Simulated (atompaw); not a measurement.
# Ytterbium: generating and testing a PAW (atompaw) potential

Do these settings give a usable potential? It is generated, then checked for scattering, ghosts and hardness.

The numbers are computed with atompaw 4.2.0.5 (PBE, scalar-relativistic, spin-unpolarised reference atom).

### Step 1. The atom and the settings

Typed settings, in words:

* element: ytterbium (Yb, Z = 70)
* type: PAW
* frozen core: [Kr] 4d10
* valence charge: 24
* reference configuration: 4f14 5s2 5p6 5d0 6s2 6p0
* partial waves: 5s (bound): rc 1.50 bohr; 6s (bound): rc 3.00 bohr; 5p (bound): rc 2.10 bohr; 6p (bound, empty): rc 2.65 bohr; 5d (bound, empty): rc 3.00 bohr; 5d channel at 3.15 Ry: rc 3.00 bohr; 4f (bound): rc 1.40 bohr; 4f channel at 2.5 Ry: rc 1.40 bohr
* local potential: troulliermartins scheme with l = 4 at 0 Ry, radius 2.15 bohr
* core correction: smooth core density matched at 2.00 bohr
* augmentation charge: sinc compensation charge, radius 2.40 bohr; PAW radius 3.00 bohr; waves and projectors: custom polynom gramschmidtortho

The nodes and maxima of the atom's own shells, from an earlier all-electron run, set the scale for the radii.

All-electron outer shells of the reference configuration (PBE, scalar-relativistic, ld1.x):

```tsv
shell	level (eV)	outermost node (bohr)	outermost maximum (bohr)
4p	-338.25	0.26	0.48
4d	-177.93	0.24	0.49
5s	-54.92	0.58	1.07
5p	-27.42	0.62	1.24
6s	-3.92	1.47	3.28
4f	-3.01	–	0.49
6p	-1.11	1.81	4.66
5d	-0.67	0.70	2.12
```

### Step 2. Generation

Yb.input

```
Yb 70
GGA-PBE scalarrelativistic loggrid 2001 logderivrange -6 5 276
6 6 5 4 0 0
6 1 0
5 2 0
0 0 0
c
c
c
c
v
v
c
c
c
v
v
c
c
v
v
3
3.00 2.40 2.15 2.00
n
n
y
3.15
n
y
2.5
n
custom polynom gramschmidtortho sinc
4 0 troulliermartins
1.50
3.00
2.10
2.65
3.00
3.00
1.40
1.40
PWSCFOUT
UPFDX 0.0125d0 UPFXMIN -7.d0 UPFZMESH 70.d0
END
```

The run is started by

```sh
$ atompaw < Yb.input > Yb.log
```

What the program wrote to the file Yb (summary file):

```text
 Completed calculations for Yb (AE)

 Exchange-correlation type: GGA, Perdew-Burke-Ernzerhof

 Radial integration grid is logarithmic 
 r0 =   9.7284957E-05 h =   6.8099470E-03   n =      2001 rmax =   8.0000000E+01

 Scalar relativistic calculation

 AEatom converged in  72 iterations
   nz     =  70.00
   delta  =       1.908638266126E-15

 All Electron Orbital energies:         
  n  l      occupancy      energy
  1  0      2.0000000E+00 -4.5014853E+03
  2  0      2.0000000E+00 -7.6265601E+02
  3  0      2.0000000E+00 -1.7190184E+02
  4  0      2.0000000E+00 -3.3818710E+01
  5  0      2.0000000E+00 -4.0371736E+00
  6  0      2.0000000E+00 -2.8813372E-01
  2  1      6.0000000E+00 -6.7208929E+02
  3  1      6.0000000E+00 -1.4460612E+02
  4  1      6.0000000E+00 -2.4861437E+01
  5  1      6.0000000E+00 -2.0157664E+00
  6  1      0.0000000E+00 -8.1342736E-02
  3  2      1.0000000E+01 -1.1139965E+02
  4  2      1.0000000E+01 -1.3078161E+01
  5  2      0.0000000E+00 -4.9093277E-02
  4  3      1.4000000E+01 -2.2178771E-01

 Total energy
   Total                    :   -28119.60969856126758

 ---
 Completed calculations for Yb (SC)

 Exchange-correlation type: GGA, Perdew-Burke-Ernzerhof

 Radial integration grid is logarithmic 
 r0 =   9.7284957E-05 h =   6.8099470E-03   n =      2001 rmax =   8.0000000E+01

 Scalar relativistic calculation

 SCatom converged in   4 iterations
   nz     =  70.00
   delta  =       1.173813590436E-14

 Valence Electron Orbital energies:         
  n  l      occupancy      energy
   5  0      2.0000000E+00 -4.0371736E+00
   6  0      2.0000000E+00 -2.8813372E-01
   5  1      6.0000000E+00 -2.0157664E+00
   6  1      0.0000000E+00 -8.1342736E-02
   5  2      0.0000000E+00 -4.9093277E-02
   4  3      1.4000000E+01 -2.2178771E-01

 Total energy
   Total                    :   -28119.60969856706652
   Valence                  :    -1011.40768072749438

 PAW parameters: 
       lmax =            3
         rc =    3.0029675806369642     
        irc =         1519
   rc_shape =    2.4149408661048390     
    rc_vloc =    2.1509309685352718     
    rc_core =    2.0093235024805391     
   Vloc: Norm-conserving Troullier-Martins with l= 4;e=   0.0000E+00
   Projector type: polynomial pseudization + Gram-Schmidt ortho.
   Sinc^2 compensation charge shape zeroed at   2.4149E+00

 Number of basis functions     8
 No.   n  nodes  l      Energy         Cp coeff         Occ
  1    5    4    0   -0.4037174E+01  0.1000000E+01  0.2000000E+01
  2    6    5    0   -0.2881337E+00  0.9067020E+00  0.2000000E+01
  3    5    3    1   -0.2015766E+01  0.1000000E+01  0.6000000E+01
  4    6    4    1   -0.8134274E-01  0.1508239E+01  0.0000000E+00
  5    5    2    2   -0.4909328E-01  0.1000000E+01  0.0000000E+00
  6  999    3    2    0.3150000E+01 -0.2426444E+02  0.0000000E+00
  7    4    0    3   -0.2217877E+00  0.1000000E+01  0.1400000E+02
  8  999    1    3    0.2500000E+01  0.1164667E+01  0.0000000E+00

 Eigenvalues of overlap operator (in the basis of projectors):
    1        2.74865094E-01
    2        3.31684301E-01
    3        8.11857472E-01
    4        3.43436245E+00
    5        7.70003187E+01
    6        1.77330618E+02
    7        5.23731649E+03
    8        5.25974440E+04

 Orbital leakage outside PAW augmentation regions
   orb  is_core?  %out_of_sphere
   1 0    T           0.00
   2 0    T           0.00
   3 0    T           0.00
   4 0    T           0.00
   5 0    F           0.12
   6 0    F          72.41
   2 1    T           0.00
   3 1    T           0.00
   4 1    T           0.00
   5 1    F           1.20
   6 1    F          93.53
   3 2    T           0.00
   4 2    T           0.00
   5 2    F          57.52
   4 3    F           0.64

 Summary of PAW energies
   Total valence energy     :  -1011.40769609155097
   Smooth energy            :     30.84780667552118
   One center               :  -1042.25550276707213
   Smooth kinetic           :     75.74699344447346
   Vloc energy              :    -31.75167808158517
   Smooth exch-corr         :    -16.80278769971820
   One-center xc            :   -568.74560256563200
```

It took 36 s on 1 thread of Intel Xeon 6975P-C, shared host.

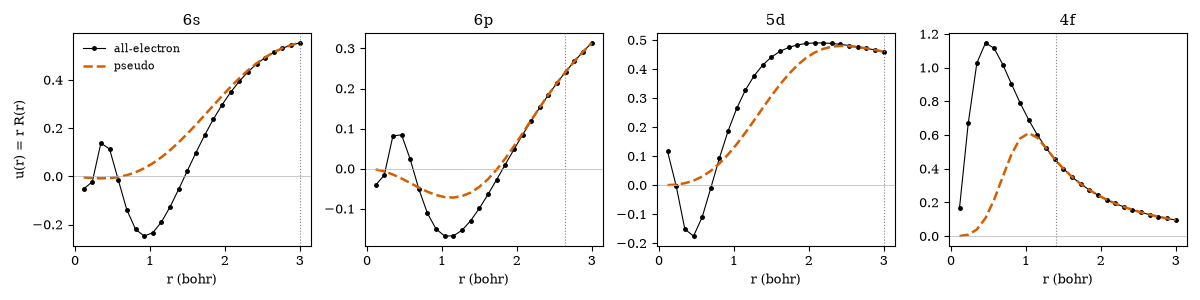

Bound waves of the atom and their pseudo partners (6s, 6p, 5d, 4f), with the matching radii dotted. The curves join 26 sampled radii, too few to resolve the innermost nodes.

### Step 3. Scattering by logarithmic derivatives

Taken from the files of the generation run. The phase is arctan(r·u′/u) with u = r·R, unwrapped, with energies in Ry. A pole is an energy at which the radial function vanishes at the test radius. The pseudo phase is shifted by a multiple of π to meet the all-electron one at the reference energy. Levels narrower than the energy grid can be missing from the poles. The last column is the largest difference on the grid between −1 and +1 Ry.

```tsv
channel	radius (bohr)	reference (Ry)	poles AE	poles PS	window around the reference with phases within 0.05 rad (Ry)	largest difference near zero (rad)
s	3.00	-0.29	-4.01, 1.82	-4.01, 1.55, 4.68	below 1.8	0.019
p	3.00	-0.08	-1.93, 3.13	-1.93, 2.62	below 2.5	0.035
d	3.00	-0.05	0.66	0.66	the whole range	0.001
f	3.00	-0.22	-0.22, 3.40	-0.22, 3.40	the whole range	0.001
```

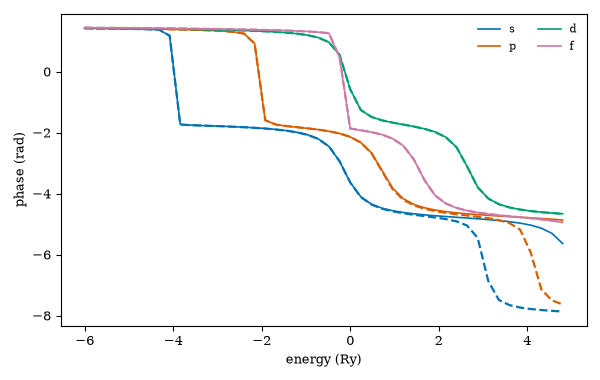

All-electron (solid) and pseudo (dashed) phases against energy.

### Step 4. Cutoff and ghost test in a Bessel basis

A separate test, outside the generator: the pseudo-atom's Hamiltonian at the reference potential is diagonalised in spherical Bessel functions j_l(qr) that vanish at 20 bohr, with q² up to the cutoff.

All-electron valence levels (Ry): 5s -4.0372, 6s -0.2881, 5p -2.0158, 6p -0.0813, 5d -0.0491, 4f -0.2218. The lowest levels of each channel (Ry) by cutoff; the last column sums, over occupied levels, occupation times the distance from the level at 400 Ry. A positive value at high cutoff is not a bound level.

```csv
cutoff (Ry),s #1,s #2,p #1,p #2,d #1,f #1,Σ f·Δε (mRy)
8,-3.9831,-0.2880,-1.6482,-0.0799,-0.0471,0.0978,6787.5
21,-4.0346,-0.2881,-2.0149,-0.0813,-0.0490,0.0978,4484.5
45,-4.0371,-0.2881,-2.0157,-0.0813,-0.0491,-0.1623,832.8
70,-4.0372,-0.2881,-2.0158,-0.0813,-0.0491,-0.2172,64.8
110,-4.0372,-0.2881,-2.0158,-0.0813,-0.0491,-0.2214,5.5
120,-4.0372,-0.2881,-2.0158,-0.0813,-0.0491,-0.2214,5.0
180,-4.0372,-0.2881,-2.0158,-0.0813,-0.0491,-0.2217,0.8
230,-4.0372,-0.2881,-2.0158,-0.0813,-0.0491,-0.2218,0.3
400,-4.0372,-0.2881,-2.0158,-0.0813,-0.0491,-0.2218,0.0
```

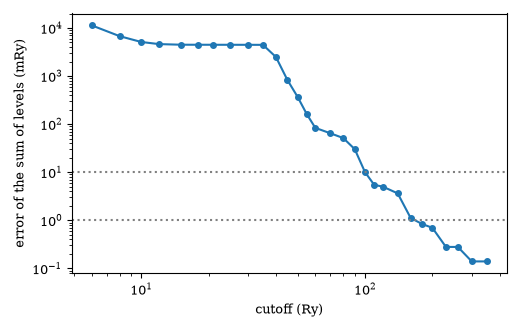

Occupation-weighted error of the valence levels against the cutoff; the dotted lines mark 10 and 1 mRy.

The sum stays within 10 mRy from 110 Ry and within 1 mRy from 180 Ry. The sum leaves out empty levels, which can need more. Ghost test: no level below the all-electron spectrum of its channel (s, p, d, f tested).

### Step 5. Outcome

```
                                                quantity                                              value
               cutoffs for 10 and 1 mRy, occupied levels                                  110 Ry and 180 Ry
                                            bound ghosts                                         none found
largest phase difference near zero energy, channels read                                          0.035 rad
         lowest eigenvalue of the overlap (Bessel basis)                                          0.425 (s)
        share of valence orbitals outside the PAW sphere  5s 0 %, 6s 72 %, 5p 1 %, 6p 94 %, 5d 58 %, 4f 1 %
                                                UPF file                                            written
```

What this shows: By its cutoff, 110 Ry for the looser tolerance, it is hard. The slowest occupied level is 4f: taken alone it needs 100 Ry to come within 1 mRy, against 30 Ry for 5s. The Bessel-basis test finds no level below the valence levels. Of the channels read, p scatters worst near zero energy, by up to 0.04 rad. All of this concerns the isolated atom, not yet a solid.
